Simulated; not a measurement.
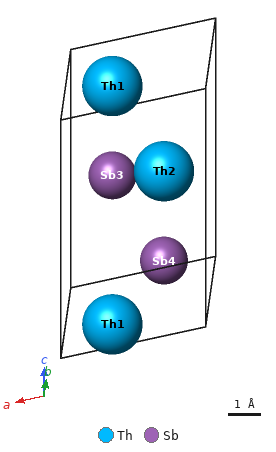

Solid ThSb (built on the wurtzite type) (coarse preliminary run), before the relaxation. A spheres-only model of the cell of the calculation, seen from a free direction.

Case: volume 49.495 Å^3/atom.

Theory: DFT PBEsol, scalar-relativistic, plane waves, PAW.

The input:
```yaml
crystal:
  lattice:
    - [5.1873554154, 0.0, 0.0]
    - [-2.5936777077, 4.4923815682, 0.0]
    - [0.0, 0.0, 8.4956904933]
  atoms:
    - { symbol: Th, position: [0.6666666667, 0.3333333333, 0.0] }
    - { symbol: Th, position: [0.3333333333, 0.6666666667, 0.5] }
    - { symbol: Sb, position: [0.6666666667, 0.3333333333, 0.6252] }
    - { symbol: Sb, position: [0.3333333333, 0.6666666667, 0.1252] }
basis:
  ecutwfc: 420
  ecutrho_ratio: 4
kpoints:
  mp_grid: { grid: [4, 4, 2] }
hamiltonian:
  xc: pbesol
scf:
  occupations: { method: gaussian, width: 0.05 }
output:
  forces: true
  stress: true
  eigenvalues: true
relax:
  f_tol: 0.04
  max_steps: 40
  cell: { stress_tol: 0.4, fix: [volume] }
```

Command:
```bash
dft run input.yaml --threads 4 --pin off --max-ram 4096MiB --backend cpu --events-out ev --progress --plain --runs-dir out
```

Question: Predict the outcome.

Answer: The energy falls by 0.5 meV per atom in 1 accepted move (2 points after the start). The largest force component goes from 0.047 to 0.019 eV/Å. The pressure goes from −5.29 to −5.29 GPa. At 1 point the geometry stayed and the basis and grid were re-selected for the new cell (energy shift of less than 0.05 meV per atom at most each time). The atoms keep their places relative to the cell (all moves are under 0.005 Å). The drawn cell changes at constant volume: a = b 5.187 → 5.201 Å (+0.3 %), c 8.496 → 8.451 Å (−0.5 %). Some distances before and after: Th1–Sb3 3.184 → 3.164 Å, Th1–Sb4 3.178 → 3.185 Å. The space group stays P6_3mc (No. 186). The run took roughly 21 core-seconds on a shared host.

History of the run:

```tsv
step	E − E(0), meV/atom	largest force component, eV/Å	pressure, GPa	note
0	0.00	0.0473	-5.29	
1	-0.53	0.0191	-5.29	
2	-0.53	0.0191	-5.29	same geometry, new basis
```

The structure at the end:

```xyz
4
Lattice="5.2011 0.0000 0.0000 -2.6006 4.5043 0.0000 0.0000 0.0000 8.4507" Properties=species:S:1:pos:R:3 pbc="T T T"
Th    2.6006    1.5014    8.4490
Th    0.0000    3.0029    4.2236
Sb    2.6006    1.5014    5.2851
Sb    0.0000    3.0029    1.0598
```

Limits of the set-up: the k-point mesh is coarse for a cell with partly filled bands.
